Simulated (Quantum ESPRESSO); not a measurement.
Run report: NaTb2Sc2FeO9, relaxation of cell and atoms (part 1 of 3)

- system: NaTb2Sc2FeO9 (P4/mmm, 15 atoms in the cell)
- method: Kohn-Sham DFT of a periodic cell, PBE, SSSP 1.3 efficiency PBE, spin-polarised (Quantum ESPRESSO 7.5)

The structure was built on a prototype by a generator; it need not be a known phase.

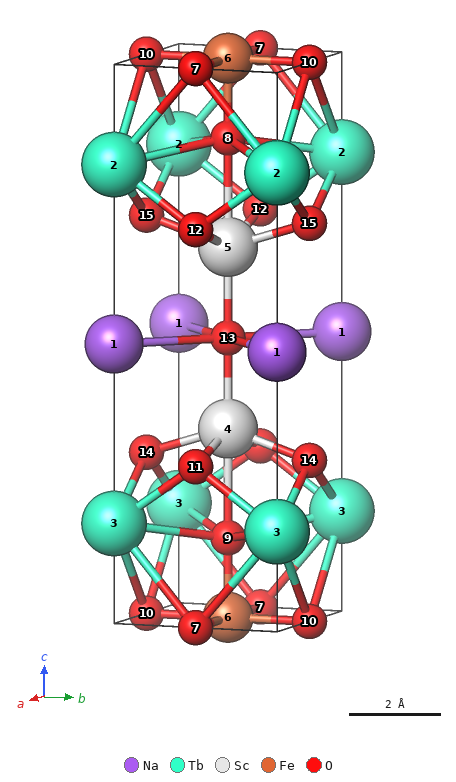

*The input geometry (ball-and-stick view of the cell of the calculation, seen slightly off an axis; atoms are numbered from 1 in the order of the input). An atom can appear more than once, as a periodic image.*

**Input**
```
&CONTROL
  calculation = 'vc-relax'
  prefix = 'pwscf'
  outdir = './tmp'
  pseudo_dir = './pseudo'
  tprnfor = .true.
  tstress = .true.
  disk_io = 'low'
  nstep = 40
  forc_conv_thr = 0.0004
  etot_conv_thr = 1d-05
/
&SYSTEM
  ibrav = 0
  nat = 15
  ntyp = 5
  ecutwfc = 64
  ecutrho = 782
  nbnd = 91
  occupations = 'smearing'
  smearing = 'fd'
  degauss = 0.00367493
  nspin = 2
  starting_magnetization(1) = 0
  starting_magnetization(2) = 0.3158
  starting_magnetization(3) = 0
  starting_magnetization(4) = 0.1875
  starting_magnetization(5) = 0
/
&ELECTRONS
  conv_thr = 3d-09
  electron_maxstep = 120
  mixing_beta = 0.3
/
&IONS
  ion_dynamics = 'bfgs'
/
&CELL
  cell_dynamics = 'bfgs'
  press = 0
  press_conv_thr = 0.3
/
ATOMIC_SPECIES
Na    22.9898 na_pbe_v1.5.uspp.F.UPF
Tb   158.9254 Tb.paw.z_19.atompaw.wentzcovitch.v1.2.upf
Sc    44.9559 Sc_ONCV_PBE-1.0.oncvpsp.upf
Fe    55.8450 Fe.pbe-spn-kjpaw_psl.0.2.1.UPF
O     15.9990 O.pbe-n-kjpaw_psl.0.1.UPF
CELL_PARAMETERS angstrom
   3.8602700000    0.0000000000    0.0000000000
   0.0000000000    3.8602700000    0.0000000000
   0.0000000000    0.0000000000   12.4060400000
ATOMIC_POSITIONS crystal
Na     0.0000000000    0.0000000000    0.5000000000
Tb     0.0000000000    0.0000000000    0.8210200000
Tb     0.0000000000    0.0000000000    0.1789800000
Sc     0.5000000000    0.5000000000    0.3374900000
Sc     0.5000000000    0.5000000000    0.6625100000
Fe     0.5000000000    0.5000000000    0.0000000000
O      0.0000000000    0.5000000000    0.0000000000
O      0.5000000000    0.5000000000    0.8576700000
O      0.5000000000    0.5000000000    0.1423300000
O      0.5000000000    0.0000000000    0.0000000000
O      0.0000000000    0.5000000000    0.2879000000
O      0.0000000000    0.5000000000    0.7121000000
O      0.5000000000    0.5000000000    0.5000000000
O      0.5000000000    0.0000000000    0.2879000000
O      0.5000000000    0.0000000000    0.7121000000
K_POINTS automatic
5 5 2 0 0 0
```

Launch command:
```bash
OMP_NUM_THREADS=1 mpirun -n 8 pw.x -nk 2 -in pw.in > pw.out
```

**The program's output**
```
This program is part of the open-source Quantum ESPRESSO suite
     for quantum simulation of materials; please cite
         "P. Giannozzi et al., J. Phys.:Condens. Matter 21 395502 (2009);
         "P. Giannozzi et al., J. Phys.:Condens. Matter 29 465901 (2017);
         "P. Giannozzi et al., J. Chem. Phys. 152 154105 (2020);
          URL
     in publications or presentations arising from this work. More details at

     file Tb.paw.z_19.atompaw.wentzcovitch.v1.2.upf: wavefunction(s)  6S 0P 5D 0D 4F 0F renormalized
     file Fe.pbe-spn-kjpaw_psl.0.2.1.UPF: wavefunction(s)  3D renormalized
     file O.pbe-n-kjpaw_psl.0.1.UPF: wavefunction(s)  2P renormalized
     Message from routine setup:
     using ibrav=0 with symmetry is DISCOURAGED, use correct ibrav instead

     K-points division:     npool     =       2
     Subspace diagonalization in iterative solution of the eigenvalue problem:
     a serial algorithm will be used

     --------------------
     sticks:   dense  smooth     PW     G-vecs:    dense   smooth      PW
     Min         828     271     74               115194    21629    3233
     Max         829     272     76               115201    21644    3238
     Sum        3313    1085    301               460793    86531   12947

     Using Slab Decomposition

     bravais-lattice index     =            0
     lattice parameter (alat)  =       7.2949  a.u.
     unit-cell volume          =    1247.5706 (a.u.)^3
     number of atoms/cell      =           15
     number of atomic types    =            5
     number of electrons       =       139.00
     number of Kohn-Sham states=           91
     kinetic-energy cutoff     =      64.0000  Ry
     charge density cutoff     =     782.0000  Ry
     scf convergence threshold =      3.0E-09
     mixing beta               =       0.3000
     number of iterations used =            8  plain     mixing
     energy convergence thresh.=      1.0E-05
     force convergence thresh. =      4.0E-04
     press convergence thresh. =      3.0E-01
     Exchange-correlation= SLA  PW   PBX  PBC
                           (   1   4   3   4   0   0   0)
     nstep                     =           40

     celldm(1)=   7.294853  celldm(2)=   0.000000  celldm(3)=   0.000000
     celldm(4)=   0.000000  celldm(5)=   0.000000  celldm(6)=   0.000000

     crystal axes: (cart. coord. in units of alat)
               a(1) = (   1.000000   0.000000   0.000000 )
               a(2) = (   0.000000   1.000000   0.000000 )
               a(3) = (   0.000000   0.000000   3.213775 )

     reciprocal axes: (cart. coord. in units 2 pi/alat)
               b(1) = (  1.000000  0.000000  0.000000 )
               b(2) = (  0.000000  1.000000  0.000000 )
               b(3) = (  0.000000  0.000000  0.311161 )

     PseudoPot. # 1 for Na read from file:
     na_pbe_v1.5.uspp.F.UPF
     Pseudo is Ultrasoft, Zval =  9.0
     Generated by new atomic code, or converted to UPF format
     Using radial grid of  819 points,  5 beta functions with:
                l(1) =   0
                l(2) =   0
                l(3) =   1
                l(4) =   1
                l(5) =   2
     Q(r) pseudized with  8 coefficients,  rinner =    1.250   1.250   1.250
                                                       1.250   1.250

     PseudoPot. # 2 for Tb read from file:
     Tb.paw.z_19.atompaw.wentzcovitch.v1.2.upf
     Pseudo is Projector augmented-wave + core cor, Zval = 19.0
     Generated using ATOMPAW code
     Shape of augmentation charge: BESSEL
     Using radial grid of 1111 points,  8 beta functions with:
                l(1) =   0
                l(2) =   0
                l(3) =   1
                l(4) =   1
                l(5) =   2
                l(6) =   2
                l(7) =   3
                l(8) =   3
     Q(r) pseudized with 0 coefficients

     PseudoPot. # 3 for Sc read from file:
     Sc_ONCV_PBE-1.0.oncvpsp.upf
     Pseudo is Norm-conserving, Zval = 11.0
     Generated using ONCVPSP code by D. R. Hamann
     Using radial grid of 1662 points,  6 beta functions with:
                l(1) =   0
                l(2) =   0
                l(3) =   1
                l(4) =   1
                l(5) =   2
                l(6) =   2

     PseudoPot. # 4 for Fe read from file:
     Fe.pbe-spn-kjpaw_psl.0.2.1.UPF
     Pseudo is Projector augmented-wave + core cor, Zval = 16.0
     Generated using "atomic" code by A. Dal Corso  v.5.0.99 svn rev. 10869
     Shape of augmentation charge: PSQ
     Using radial grid of 1191 points,  6 beta functions with:
                l(1) =   0
                l(2) =   0
                l(3) =   1
                l(4) =   1
                l(5) =   2
                l(6) =   2
     Q(r) pseudized with 0 coefficients

     PseudoPot. # 5 for O  read from file:
     O.pbe-n-kjpaw_psl.0.1.UPF
     Pseudo is Projector augmented-wave + core cor, Zval =  6.0
     Generated using "atomic" code by A. Dal Corso  v.5.0.99 svn rev. 10869
     Shape of augmentation charge: BESSEL
     Using radial grid of 1095 points,  4 beta functions with:
                l(1) =   0
                l(2) =   0
                l(3) =   1
                l(4) =   1
     Q(r) pseudized with 0 coefficients

     atomic species   valence    mass     pseudopotential
     Na                9.00    22.98980     Na( 1.00)
     Tb               19.00   158.92540     Tb( 1.00)
     Sc               11.00    44.95590     Sc( 1.00)
     Fe               16.00    55.84500     Fe( 1.00)
     O                 6.00    15.99900     O ( 1.00)

     Starting magnetic structure
     atomic species   magnetization
     Na              0.000
     Tb              0.316
     Sc              0.000
     Fe              0.188
     O               0.000

     16 Sym. Ops., with inversion, found

   Cartesian axes

     site n.     atom                  positions (alat units)
         1        Na     tau(   1) = (   0.0000000   0.0000000   1.6068876  )
         2        Tb     tau(   2) = (   0.0000000   0.0000000   2.6385737  )
         3        Tb     tau(   3) = (   0.0000000   0.0000000   0.5752015  )
         4        Sc     tau(   4) = (   0.5000000   0.5000000   1.0846170  )
         5        Sc     tau(   5) = (   0.5000000   0.5000000   2.1291582  )
         6        Fe     tau(   6) = (   0.5000000   0.5000000   0.0000000  )
         7        O      tau(   7) = (   0.0000000   0.5000000   0.0000000  )
         8        O      tau(   8) = (   0.5000000   0.5000000   2.7563586  )
         9        O      tau(   9) = (   0.5000000   0.5000000   0.4574166  )
        10        O      tau(  10) = (   0.5000000   0.0000000   0.0000000  )
        11        O      tau(  11) = (   0.0000000   0.5000000   0.9252459  )
        12        O      tau(  12) = (   0.0000000   0.5000000   2.2885293  )
        13        O      tau(  13) = (   0.5000000   0.5000000   1.6068876  )
        14        O      tau(  14) = (   0.5000000   0.0000000   0.9252459  )
        15        O      tau(  15) = (   0.5000000   0.0000000   2.2885293  )

     number of k points=    12  Fermi-Dirac smearing, width (Ry)=  0.0037
                       cart. coord. in units 2pi/alat
        k(    1) = (   0.0000000   0.0000000   0.0000000), wk =   0.0200000
        k(    2) = (   0.0000000   0.0000000  -0.1555803), wk =   0.0200000
        k(    3) = (   0.0000000   0.2000000   0.0000000), wk =   0.0800000
        k(    4) = (   0.0000000   0.2000000  -0.1555803), wk =   0.0800000
        k(    5) = (   0.0000000   0.4000000   0.0000000), wk =   0.0800000
        k(    6) = (   0.0000000   0.4000000  -0.1555803), wk =   0.0800000
        k(    7) = (   0.2000000   0.2000000   0.0000000), wk =   0.0800000
        k(    8) = (   0.2000000   0.2000000  -0.1555803), wk =   0.0800000
        k(    9) = (   0.2000000   0.4000000   0.0000000), wk =   0.1600000
        k(   10) = (   0.2000000   0.4000000  -0.1555803), wk =   0.1600000
        k(   11) = (   0.4000000   0.4000000   0.0000000), wk =   0.0800000
        k(   12) = (   0.4000000   0.4000000  -0.1555803), wk =   0.0800000

     Dense  grid:   460793 G-vectors     FFT dimensions: (  72,  72, 216)

     Smooth grid:    86531 G-vectors     FFT dimensions: (  40,  40, 120)

     Check: negative core charge=   -0.000004
     Generating pointlists ...
     new r_m :   0.2917 (alat units)  2.1278 (a.u.) for type    1
     new r_m :   0.2518 (alat units)  1.8366 (a.u.) for type    2
     new r_m :   0.2154 (alat units)  1.5716 (a.u.) for type    3
     new r_m :   0.1887 (alat units)  1.3764 (a.u.) for type    4
     new r_m :   0.1887 (alat units)  1.3764 (a.u.) for type    5

     Initial potential from superposition of free atoms

     starting charge     138.9791, renormalised to     139.0000
     Starting wfcs are  138 randomized atomic wfcs
     Checking if some PAW data can be deallocated...

     Self-consistent Calculation

     iteration #  1     ecut=    64.00 Ry     beta= 0.30
     Davidson diagonalization with overlap
     ethr =  1.00E-02,  avg # of iterations =  2.0

     negative rho (up, down):  0.000E+00 2.559E-05

     total energy              =   -2440.63782371 Ry
     estimated scf accuracy    <       6.92476569 Ry

     total magnetization       =    15.72 Bohr mag/cell
     absolute magnetization    =    15.98 Bohr mag/cell

     iteration #  2     ecut=    64.00 Ry     beta= 0.30
     Davidson diagonalization with overlap
     ethr =  4.98E-03,  avg # of iterations =  2.0

     negative rho (up, down):  0.000E+00 6.456E-06

     total energy              =   -2436.43812999 Ry
     estimated scf accuracy    <      49.84096723 Ry

     total magnetization       =     5.49 Bohr mag/cell
     absolute magnetization    =     5.71 Bohr mag/cell

     iteration #  3     ecut=    64.00 Ry     beta= 0.30
     Davidson diagonalization with overlap
     ethr =  4.98E-03,  avg # of iterations =  3.1

     total energy              =   -2440.43580974 Ry
     estimated scf accuracy    <      29.96272049 Ry

     total magnetization       =    11.35 Bohr mag/cell
     absolute magnetization    =    12.22 Bohr mag/cell

     iteration #  4     ecut=    64.00 Ry     beta= 0.30
     Davidson diagonalization with overlap
     ethr =  4.98E-03,  avg # of iterations =  1.0

     negative rho (up, down):  0.000E+00 3.821E-06

     total energy              =   -2441.55165281 Ry
     estimated scf accuracy    <      14.75247765 Ry

     total magnetization       =     9.16 Bohr mag/cell
     absolute magnetization    =    10.14 Bohr mag/cell

     iteration #  5     ecut=    64.00 Ry     beta= 0.30
     Davidson diagonalization with overlap
     ethr =  4.98E-03,  avg # of iterations =  1.0

     negative rho (up, down):  0.000E+00 6.634E-06

     total energy              =   -2442.63701247 Ry
     estimated scf accuracy    <       3.73052912 Ry

     total magnetization       =    16.09 Bohr mag/cell
     absolute magnetization    =    16.28 Bohr mag/cell

     iteration #  6     ecut=    64.00 Ry     beta= 0.30
     Davidson diagonalization with overlap
     ethr =  2.68E-03,  avg # of iterations =  1.0

     negative rho (up, down):  0.000E+00 1.586E-06

     total energy              =   -2442.40261070 Ry
     estimated scf accuracy    <       3.21785280 Ry

     total magnetization       =    15.88 Bohr mag/cell
     absolute magnetization    =    16.07 Bohr mag/cell

     iteration #  7     ecut=    64.00 Ry     beta= 0.30
     Davidson diagonalization with overlap
     ethr =  2.32E-03,  avg # of iterations =  1.0

     negative rho (up, down):  0.000E+00 1.546E-05

     total energy              =   -2442.50205028 Ry
     estimated scf accuracy    <       0.34353665 Ry

     total magnetization       =    15.71 Bohr mag/cell
     absolute magnetization    =    15.81 Bohr mag/cell

     iteration #  8     ecut=    64.00 Ry     beta= 0.30
     Davidson diagonalization with overlap
     ethr =  2.47E-04,  avg # of iterations =  1.6

     negative rho (up, down):  0.000E+00 3.185E-05

     total energy              =   -2442.44521859 Ry
     estimated scf accuracy    <       0.84418618 Ry

     total magnetization       =    15.72 Bohr mag/cell
     absolute magnetization    =    15.85 Bohr mag/cell

     iteration #  9     ecut=    64.00 Ry     beta= 0.30
     Davidson diagonalization with overlap
     ethr =  2.47E-04,  avg # of iterations =  2.8

     negative rho (up, down):  0.000E+00 3.764E-05

     total energy              =   -2442.51525907 Ry
     estimated scf accuracy    <       0.40750494 Ry

     total magnetization       =    15.20 Bohr mag/cell
     absolute magnetization    =    15.30 Bohr mag/cell

     iteration # 10     ecut=    64.00 Ry     beta= 0.30
     Davidson diagonalization with overlap
     ethr =  2.47E-04,  avg # of iterations =  1.1

     negative rho (up, down):  0.000E+00 4.557E-05

     total energy              =   -2442.50861106 Ry
     estimated scf accuracy    <       0.25093688 Ry

     total magnetization       =    15.40 Bohr mag/cell
     absolute magnetization    =    15.49 Bohr mag/cell

[... 233 further cycles ...]
     iteration # 20     ecut=    64.00 Ry     beta= 0.30
     Davidson diagonalization with overlap
     ethr =  6.18E-10,  avg # of iterations =  6.9

     negative rho (up, down):  0.000E+00 7.285E-05

     total energy              =   -2442.52872443 Ry
     estimated scf accuracy    <       0.00000032 Ry

     total magnetization       =    15.72 Bohr mag/cell
     absolute magnetization    =    15.87 Bohr mag/cell

     iteration # 21     ecut=    64.00 Ry     beta= 0.30
     Davidson diagonalization with overlap
     ethr =  2.32E-10,  avg # of iterations =  2.4

     negative rho (up, down):  0.000E+00 7.283E-05

     total energy              =   -2442.52872462 Ry
     estimated scf accuracy    <       0.00000014 Ry

     total magnetization       =    15.72 Bohr mag/cell
     absolute magnetization    =    15.87 Bohr mag/cell

     iteration # 22     ecut=    64.00 Ry     beta= 0.30
     Davidson diagonalization with overlap
     ethr =  1.01E-10,  avg # of iterations =  2.9

     negative rho (up, down):  0.000E+00 7.282E-05

     total energy              =   -2442.52872479 Ry
     estimated scf accuracy    <       0.00000003 Ry

     total magnetization       =    15.72 Bohr mag/cell
     absolute magnetization    =    15.87 Bohr mag/cell

     iteration # 23     ecut=    64.00 Ry     beta= 0.30
     Davidson diagonalization with overlap
     ethr =  2.25E-11,  avg # of iterations =  4.6

     negative rho (up, down):  0.000E+00 7.282E-05
```

Timing: the PBE cell relaxation behind this (15 atoms in its input) took 55 min of wall time on 8 MPI ranks of Intel Xeon Platinum 8488C (Sapphire Rapids). The host was shared, so the time is rough.
